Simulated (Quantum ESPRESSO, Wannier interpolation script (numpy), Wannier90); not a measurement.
# Turning the moments of 2H ScF2 monolayer, part 2 of 2

The moments of 2H ScF2 monolayer are set along different axes. Does the Hall vector follow them, and does its size change?

Quantum ESPRESSO and Wannier90; PBE, plane waves, spinors with spin–orbit coupling; Wannier interpolation.

So far. Step 3 (Relaxation): Over 8 geometries the lattice constant goes from 3.075 to 3.105 Å and the thickness between the outer atoms from 2.52 to 2.51 Å; the total force ends at 0.012 eV/Å. Step 4 (The state with spin–orbit coupling, Quantum ESPRESSO): The run ends ferromagnetic, in the typed pattern.

## (8) Berry-phase sums

Level of this step: Wannier interpolation of PBE plane-wave DFT on spinors with spin-orbit coupling, PseudoDojo norm-conserving fully relativistic potentials; rigid bands, intrinsic parts; majority spin along the axis (Wannier interpolation script (numpy)).

Now the model is summed over the zone. Several meshes show the convergence; the finer ones use the symmetry of the state to skip equivalent points.

A script takes Wannier90's subspace and gauge as they are, with no iterations of its own, and reads the exact spin matrices. Pairs of states closer than 0.02 eV are damped in the spin and orbital sums (the key broadening serves the optics alone). Meshes are rounded to multiples of the Wannier mesh, and the results are averaged over the point group, which imposes its zeros and equalities. The cell holds 15.9 Å along the normal, vacuum included. Logs give S/cm of that cell; tables and results give the sheet's conductance, and components with a current or field along the normal have no meaning. The axis is that of the majority spin, which the programs print as a positive magnetization.

The input, berry.in:

```
seed = w
model = wannier90
reduce_mesh = true
fermi_energy = -0.13171
temperature = 300
threads = 4
moments = 0.000 0.000 0.454  -0.000 0.000 0.026  0.000 -0.000 0.026
meshes = 60 60 1  130 130 1  195 195 1
outer_window = -26.25 23.72
frozen_window = -26.25 2.48
broadening = 0.2
plane = -0.5 -0.5 -0.0  1 0 0  0 1 0
plane_points = 61
filled_bands = 17
```

Started as:

```console
$ python berry.py berry.in
```

The log of the run:

```text
Wannier interpolation of Berry-phase quantities

 bands 94, functions 28, k-points 25 (5 5 1), neighbours 8
 states in the outer window: 76 to 93; frozen: 22 to 26
 subspace: Omega_I = 20.9551 A^2 [...]; least singular value of the projections 2.06e-01; [...]; share on the trial orbitals 0.9673
 total spread 26.0104 A^2
   n      centre (A)                     spread (A^2)
   1   -0.0340    0.0199    7.9699     3.2843
   2   -0.0114    0.0066    7.9687     2.6703
   3   -0.0001    0.0001    7.9700     1.0418
   4   -0.0001    0.0001    7.9700     1.0360
   5   -0.0001    0.0309    7.9700     1.0269
   6   -0.0001    0.0260    7.9700     1.0526
[...]
sums are averaged over 12 operations of the point group (6 with time reversal)
 model ready after 1 s

 anomalous Hall conductivity at the Fermi level (S/cm)
   mesh            T = 0: yz          zx          xy    |  T: yz          zx          xy       seconds   points summed
   60   60    1          0.0         0.0         0.0  |         0.0         0.0         0.0       1.5      3600
  130  130    1          0.0         0.0         0.0  |         0.0         0.0         0.0       1.3      3150
  195  195    1          0.0         0.0         0.0  |         0.0         0.0         0.0       2.8      6850
 mesh 60 60 1: spin Hall z:xy x:yz y:zx       0.1       0.2       0.2; orbital      28.8     -41.3     -51.0; Nernst   0.000   0.000   0.000
 mesh 130 130 1: spin Hall z:xy x:yz y:zx       0.2       0.2       0.2; orbital      28.8     -41.3     -51.0; Nernst   0.000   0.000   0.000
 mesh 195 195 1: spin Hall z:xy x:yz y:zx       0.2       0.2       0.2; orbital      28.8     -41.3     -51.0; Nernst   0.000   0.000   0.000
 largest part removed by the averaging on the shifted mesh 60 60 1 (noise of model and mesh): ahc 0, shc 0, ohc 0

 at the Fermi level, T = 300 K: states below 17.000, density of states 0.000 /eV a cell
[...]
plasma energies xx yy zz (eV):    0.000    0.000    0.000
 spin moment of the model (muB):    0.000    0.000    1.000
 orbital moment about the atoms (muB):   0.0000   0.0000  -0.0043
 spin Hall conductivity ((hbar/e) S/cm); rows current, columns field
   x         0.0        0.0        0.0
             0.0        0.0        0.2
             0.0       -0.2        0.0
   y         0.0        0.0       -0.2
             0.0        0.0        0.0
             0.2        0.0        0.0
   z         0.0        0.2        0.0
            -0.2        0.0        0.0
             0.0        0.0        0.0
 orbital (atom-centred) Hall conductivity ((hbar/e) S/cm); rows current, columns field
   x         0.0        0.0        0.0
             0.0        0.0      -41.3
             0.0       51.0        0.0
   y         0.0        0.0       41.3
             0.0        0.0        0.0
           -51.0        0.0        0.0
   z         0.0       28.8        0.0
           -28.8        0.0        0.0
             0.0        0.0        0.0
[...]
curvature map on 61 x 61 points: largest |Omega| x y z (A^2)        0.0        0.0        1.9

 hybrid Wannier centres of the lowest 17 bands of the model
   normal  place   least direct gap (eV)   Chern number
   b3      0.0          1.251                  0

 done after 9 s
```

It took 9.5 s on 4 threads of Arm Neoverse V1, shared host; peak memory 0.19 GiB.

The model follows the run's bands within 1.92 eV of the Fermi energy to 44 meV r.m.s. and 195 meV at worst, inside the 50 and 400 meV that were set as limits.

On the meshes from coarse to fine the Hall conductance at 300 K reads 0.000, 0.000 and 0.000 e²/h. The value is small.

On the meshes from coarse to fine the spin Hall component z:xy at 300 K reads 0.000, 0.001 and 0.001 (hbar/e) e²/h. The value is small.

The flow of the hybrid Wannier centres of the lowest 17 bands gives Chern number 0.

T = 300 K, mesh [195, 195, 1]. Table of anomalous Hall conductivity, xy by shift of the Fermi energy, zero at the neutral filling:

```
shift of the Fermi energy (eV)  anomalous Hall conductivity, xy (e²/h)
                         -1.00                                       0
                         -0.75                                   0.009
                         -0.50                                   0.002
                         -0.25                                       0
                          0.00                                       0
                          0.25                                       0
                          0.50                                  -0.004
                          0.75                                  -0.011
                          1.00                                       0
                          1.25                                   0.248
                          1.50                                   0.017
```

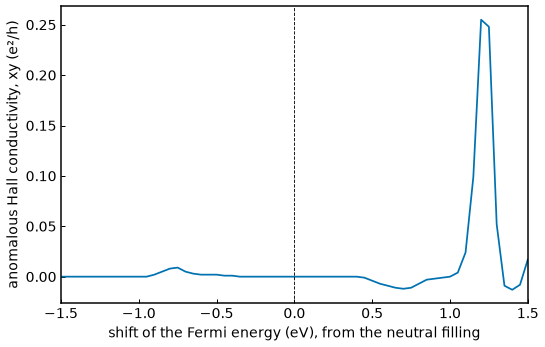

Anomalous Hall conductivity, xy, plotted against shift of the Fermi energy.

T = 300 K, mesh [195, 195, 1]. Table of spin Hall conductivity, z:xy by shift of the Fermi energy, zero at the neutral filling:

```
shift of the Fermi energy (eV)  spin Hall conductivity, z:xy ((hbar/e) e²/h)
                          -1.4                                         0.001
                          -1.2                                         0.001
                          -1.0                                         0.001
                          -0.8                                        -0.003
                          -0.6                                             0
                          -0.4                                             0
                          -0.2                                         0.001
                           0.0                                         0.001
                           0.2                                         0.001
                           0.4                                             0
                           0.6                                      -0.00400
                           0.8                                        -0.003
                           1.0                                             0
                           1.2                                        -0.103
                           1.4                                       0.00700
```

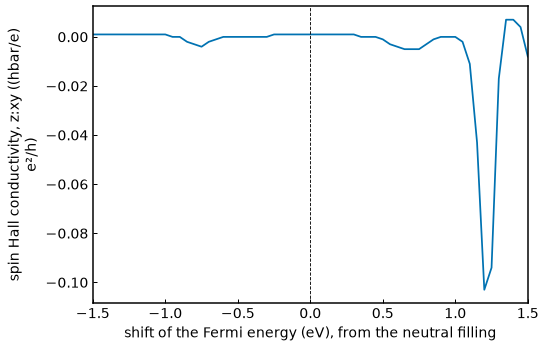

Spin Hall conductivity, z:xy, plotted against shift of the Fermi energy.

## (9) SCF on spinors, Quantum ESPRESSO

The moments are set along another axis, and the chain is run anew.

Starting order: parallel moments, majority spin along (1.00, 0.00, 0.00).

The input, scf.in:

```
&control
  calculation = 'scf', prefix = 'w', outdir = './tmp', pseudo_dir = './pseudo'
/
&system
  ibrav = 0, nat = 3, ntyp = 2
  ecutwfc = 71
  occupations = 'smearing', smearing = 'fd', degauss = 0.003675
  nbnd = 39
  noncolin = .true., lspinorb = .true.
  starting_magnetization(1) = 0.136, angle1(1) = 90.0000, angle2(1) = 0.0000
/
&electrons
  conv_thr = 1e-09, mixing_beta = 0.4, mixing_mode = 'plain', electron_maxstep = 100
/
CELL_PARAMETERS angstrom
 3.10548737 0.00000000 0.00000000
 -1.55274369 2.68943096 0.00000000
 0.00000000 0.00000000 15.94000000
ATOMIC_SPECIES
 Sc 1.0 Sc.upf
 F 1.0 F.upf
ATOMIC_POSITIONS crystal
 Sc -0.00000000 -0.00000000 0.50000000
 F 0.33333333 0.66666667 0.57857682
 F 0.33333333 0.66666667 0.42142317
K_POINTS automatic
 8 8 1 0 0 0
```

Started as:

```console
$ OMP_NUM_THREADS=1 mpirun -n 4 pw.x -nk 4 -in scf.in > scf.out
```

The log of the run:

```text
[excerpt: banner, timings and solver notes left out]
[banner, memory and clock lines left out]
     bravais-lattice index     =            0
     lattice parameter (alat)  =       5.8685  a.u.
     unit-cell volume          =     898.4111 (a.u.)^3
     number of atoms/cell      =            3
     number of atomic types    =            2
     number of electrons       =        25.00
[...]
xc contribution           =     -38.50662065 Ry
     ewald contribution        =     272.62834952 Ry
     total magnetization       =     1.00     0.00    -0.00 Bohr mag/cell
     absolute magnetization    =     1.00 Bohr mag/cell
     convergence has been achieved in  11 iterations
     XML data file, charge density, pseudopotentials, collected wavefunctions
                                        0.00s GPU  (     325 calls)
                                        0.00s GPU  (     325 calls)
[key lines of the parts left out:]
!    total energy              =    -195.76668510 Ry
the Fermi energy is    -0.1591 ev
```

Run time: 84 s. Hardware: 4 MPI ranks; 5.6 min of CPU time.

Numbers from this step:

| Property | Result |
| --- | --- |
| Fermi energy | -0.1591 eV |
| magnetization | 1, 0, 0 μB |
| absolute magnetization | 1 μB |

The run ends ferromagnetic, in the typed pattern.

## (10) Wannier90

Wannier90 is run for this member, with no localisation steps.

The input, w.win:

```
num_wann = 28
num_bands = 94
exclude_bands = 1-8
dis_win_max = 23.72
dis_froz_max = 2.47
dis_num_iter = 100
dis_conv_tol = 1e-7
dis_mix_ratio = 0.8
num_iter = 0
conv_tol = 1e-6
conv_window = 4
num_print_cycles = 50
guiding_centres = true
spinors = true
spn_formatted = true
write_u_matrices = true
begin projections
f=-0.000000,-0.000000,0.500000:s;d
f=0.333333,0.666667,0.578577:s;p
f=0.333333,0.666667,0.421423:s;p
end projections
begin unit_cell_cart
ang
 3.10548737 0.00000000 0.00000000
 -1.55274369 2.68943096 0.00000000
 0.00000000 0.00000000 15.94000000
end unit_cell_cart
begin atoms_frac
Sc -0.00000000 -0.00000000 0.50000000
F 0.33333333 0.66666667 0.57857682
F 0.33333333 0.66666667 0.42142317
end atoms_frac
mp_grid = 5 5 1
begin kpoints
 0.0000000000 0.0000000000 0.0000000000
 0.0000000000 0.2000000000 0.0000000000
 0.0000000000 0.4000000000 0.0000000000
 ... (the rest of the uniform mesh)
end kpoints
```

Started as:

```console
$ OMP_NUM_THREADS=1 mpirun -n 4 wannier90.x w > wannier90.out
```

The log of the run:

```text
[excerpt: banners, tables of k-points and intermediate centres left out]
                                    SYSTEM
                                    ------
                              Lattice Vectors (Ang)
                    a_1     3.105487   0.000000   0.000000
                    a_2    -1.552744   2.689431   0.000000
                    a_3     0.000000   0.000000  15.940000
                   Unit Cell Volume:     133.13078  (Ang^3)
                        Reciprocal-Space Vectors (Ang^-1)
                    b_1     2.023253   1.168125  -0.000000
[...]
 All done: wannier90 exiting
```

Wannier90's subspace iteration was stopped at its cap, which is common practice; the check of the interpolation is the first test of the model.

Numbers from this step:

```yaml
gauge_invariant_spread: 20.95 Å²
diagonal_spread: 0.07125 Å²
off_diagonal_spread: 4.996 Å²
total_spread: 26.02 Å²
```

Interpolated by postw90 (geninterp) along a path through the zone, the model misses the run's bands near the Fermi energy by 44 meV r.m.s. (193 meV at most).

## (11) Interpolation on dense meshes

The same sums are made on Wannier90's model.

The input, berry.in:

```
seed = w
model = wannier90
reduce_mesh = true
fermi_energy = -0.13171
temperature = 300
threads = 4
moments = 0.454 -0.000 -0.000  0.026 -0.000 0.000  0.026 -0.000 -0.000
meshes = 60 60 1  130 130 1  195 195 1
outer_window = -26.25 23.72
frozen_window = -26.25 2.47
broadening = 0.2
plane = -0.5 -0.5 -0.0  1 0 0  0 1 0
plane_points = 61
filled_bands = 17
```

Started as:

```console
$ python berry.py berry.in
```

The log of the run:

```text
Wannier interpolation of Berry-phase quantities

 bands 94, functions 28, k-points 25 (5 5 1), neighbours 8
 states in the outer window: 76 to 93; frozen: 22 to 26
 subspace: Omega_I = 20.9511 A^2 [...]; least singular value of the projections 2.06e-01; [...]; share on the trial orbitals 0.9673
 total spread 26.0185 A^2
   n      centre (A)                     spread (A^2)
   1   -0.0226    0.0315    7.9692     2.9809
   2   -0.0225    0.0315    7.9693     2.9809
   3   -0.0001    0.0002    7.9700     1.0390
   4   -0.0001    0.0002    7.9700     1.0390
   5   -0.0001    0.0285    7.9700     1.0396
   6   -0.0001    0.0285    7.9700     1.0396
[...]
sums are averaged over 4 operations of the point group (2 with time reversal)
 model ready after 1 s

 anomalous Hall conductivity at the Fermi level (S/cm)
   mesh            T = 0: yz          zx          xy    |  T: yz          zx          xy       seconds   points summed
   60   60    1          0.0         0.0         0.0  |         0.0         0.0         0.0       1.6      3600
  130  130    1          0.0         0.0         0.0  |         0.0         0.0         0.0       2.0      4575
  195  195    1          0.0         0.0         0.0  |         0.0         0.0         0.0       4.2     10000
 mesh 60 60 1: spin Hall z:xy x:yz y:zx       0.0       0.2       0.2; orbital      28.7     -41.2     -51.0; Nernst   0.000   0.000   0.000
 mesh 130 130 1: spin Hall z:xy x:yz y:zx       0.0       0.2       0.2; orbital      28.8     -41.2     -51.0; Nernst   0.000   0.000   0.000
 mesh 195 195 1: spin Hall z:xy x:yz y:zx       0.0       0.2       0.2; orbital      28.8     -41.2     -51.0; Nernst   0.000   0.000   0.000
 largest part removed by the averaging on the shifted mesh 60 60 1 (noise of model and mesh): ahc 0, shc 0, ohc 0

 at the Fermi level, T = 300 K: states below 17.000, density of states 0.000 /eV a cell
[...]
plasma energies xx yy zz (eV):    0.000    0.000    0.000
 spin moment of the model (muB):    1.000    0.000    0.000
 orbital moment about the atoms (muB):  -0.0041   0.0000   0.0000
 spin Hall conductivity ((hbar/e) S/cm); rows current, columns field
   x         0.0        0.0        0.0
             0.0        0.0        0.2
             0.0       -0.2        0.0
   y         0.0        0.0       -0.2
             0.0        0.0        0.0
             0.2        0.0        0.0
   z         0.0        0.0        0.0
             0.1        0.0        0.0
             0.0        0.0        0.0
 orbital (atom-centred) Hall conductivity ((hbar/e) S/cm); rows current, columns field
   x         0.0        0.0        0.0
             0.0        0.0      -41.2
             0.0       51.1        0.0
   y         0.0        0.0       41.4
             0.0        0.0        0.0
           -51.0        0.0        0.0
   z         0.0       28.8        0.0
           -29.0        0.0        0.0
             0.0        0.0        0.0
[...]
curvature map on 61 x 61 points: largest |Omega| x y z (A^2)        0.0        0.0        1.9

 hybrid Wannier centres of the lowest 17 bands of the model
   normal  place   least direct gap (eV)   Chern number
   b3      0.0          1.250                  0

 done after 11 s
```

The job ended after 12 s (4 threads; peak memory 0.19 GiB; 35 s of CPU time).

The model follows the run's bands within 1.92 eV of the Fermi energy to 44 meV r.m.s. and 193 meV at worst, inside the 50 and 400 meV that were set as limits.

The flow of the hybrid Wannier centres of the lowest 17 bands gives Chern number 0.

The magnetic point group allows no Hall current in the plane, so the Hall and Nernst sums vanish at every filling.

## (12) Side by side

```
                          run  Hall conductance, xy (e²/h)  miss along the path near the Fermi energy, r.m.s. (eV)
spin along (0.00, 0.00, 1.00)                            0                                                  0.0444
spin along (1.00, 0.00, 0.00)                            0                                                  0.0438
```

```
                          run  least direct gap of the model (eV)  Chern number
spin along (0.00, 0.00, 1.00)                               1.251             0
spin along (1.00, 0.00, 0.00)                               1.250             0
```

## (13) What came out

```
Hall conductance, xy, spin along (0.00, 0.00, 1.00) : 0 e²/h
Hall conductance, xy, spin along (1.00, 0.00, 0.00) : 0 e²/h
```

**Reading.** The sheet's Hall conductance is 0 e²/h with the spin along the normal and 0 e²/h with it in the plane, where the symmetry of this direction forbids it at every filling. The Chern number of the lowest bands stays 0 over the series. The free energies of the axes agree within 0.05 meV a cell, too close to name an easy axis. Only the intrinsic part is computed; wherever there are carriers, scattering adds side-jump and skew parts of either sign. The typed magnetic state was kept; it was not shown to be the lowest, and a real sample may order otherwise. Without a Hubbard U, semilocal functionals describe the d shells of such compounds poorly.

[Logs and program files are shortened in this print: banners, set-up blocks, solver, clock and traceback lines can be left out without a mark of their own.]

[Logs are printed without paths, hosts, clocks, repeated set-up lines and the standing remarks that a program may print on its own settings, such as how far it seeks lower states.]

[Hosts, paths, dates, database ids (printed as entryN), source tags and the programs' standing remarks are cut or masked in the printed files.]

[Where a cell is said to come from a database of computed structures, the database is the Materials Project.]

[Lattice constants of own cells that a recipe calls measured were typed without a cited source.]

[This study's Quantum ESPRESSO runs used version 7.5.]
